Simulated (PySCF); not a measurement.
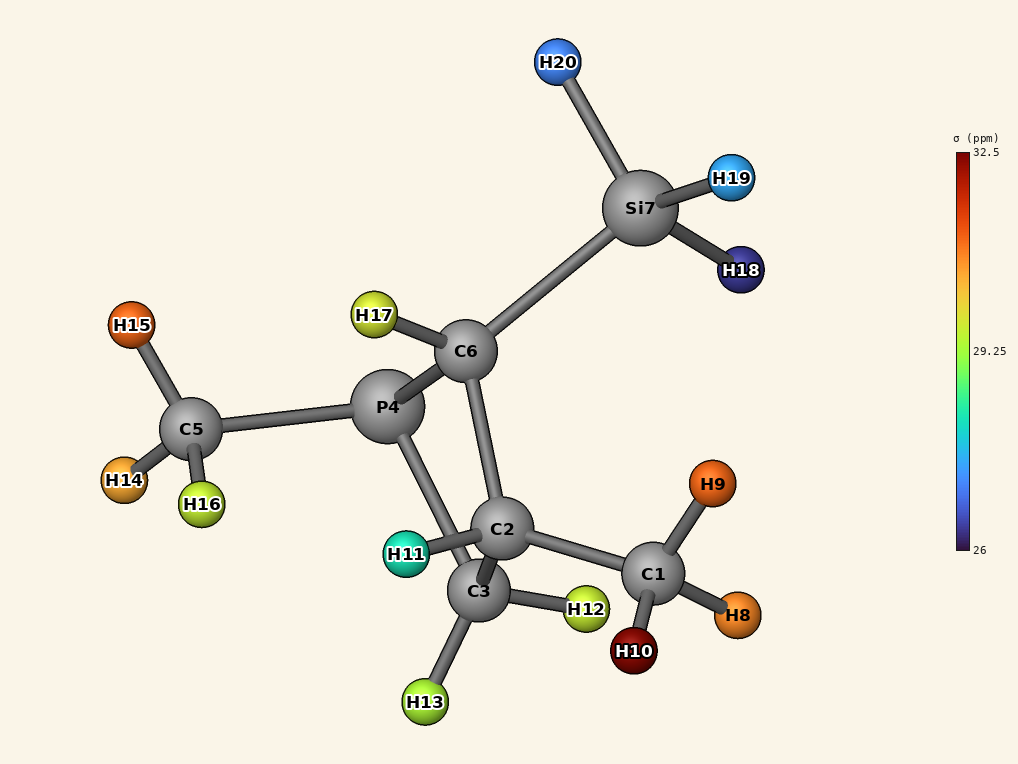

Atoms are coloured by their isotropic NMR shieldings (H only, the others grey). Geometry: a frame of a GFN2-xTB molecular-dynamics simulation, not a minimum. Method: GIAO PBE0/pcSseg-1 NMR shielding, non-relativistic, gas phase (PySCF 2.14.0).

List the isotropic NMR shieldings of the H atoms.

| atom | σ (ppm) |
| --- | --- |
| H8 | 30.78 |
| H9 | 31.07 |
| H10 | 32.37 |
| H11 | 28.18 |
| H12 | 29.62 |
| H13 | 29.36 |
| H14 | 30.49 |
| H15 | 31.07 |
| H16 | 29.60 |
| H17 | 29.74 |
| H18 | 26.41 |
| H19 | 27.46 |
| H20 | 27.12 |

The PBE0/pcSseg-1 NMR shielding run behind this (20 atoms in its input) needed 33 s (wall time) on one thread of Arm Neoverse V2, with a peak memory of 0.94 GiB. The host was shared with other jobs, which can slow a run.
